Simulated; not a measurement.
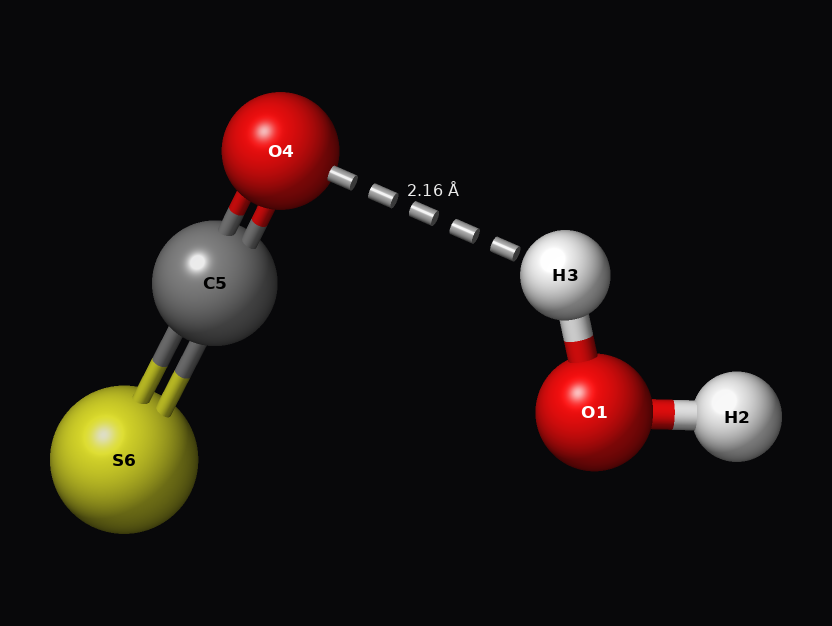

Two molecules or ions; the broken line marks their closest contact (measured against van der Waals radii). Geometry: a pair of rigid molecules at a changed separation. Program: an electronic-structure code.

> Which two species are they?

H2O and COS (`O.O=C=S`).

Give the counterpoise-corrected interaction energy (kcal/mol, monomers kept as in the pair) with RHF-CCSD(T) (frozen core)/def2-TZVPPD; B3LYP-D4/def2-TZVPPD.

```
                                level  interaction energy (kcal/mol)
RHF-CCSD(T) (frozen core)/def2-TZVPPD                           −0.8
                 B3LYP-D4/def2-TZVPPD                           −1.0
```

Time and hardware: 6 timed runs behind this (inputs of 3 to 6 atoms) took 0.8 to 28 s of wall time each (median 4 s), on 4 threads of Arm Neoverse V2. The hosts were shared with other jobs. The program was a development build.
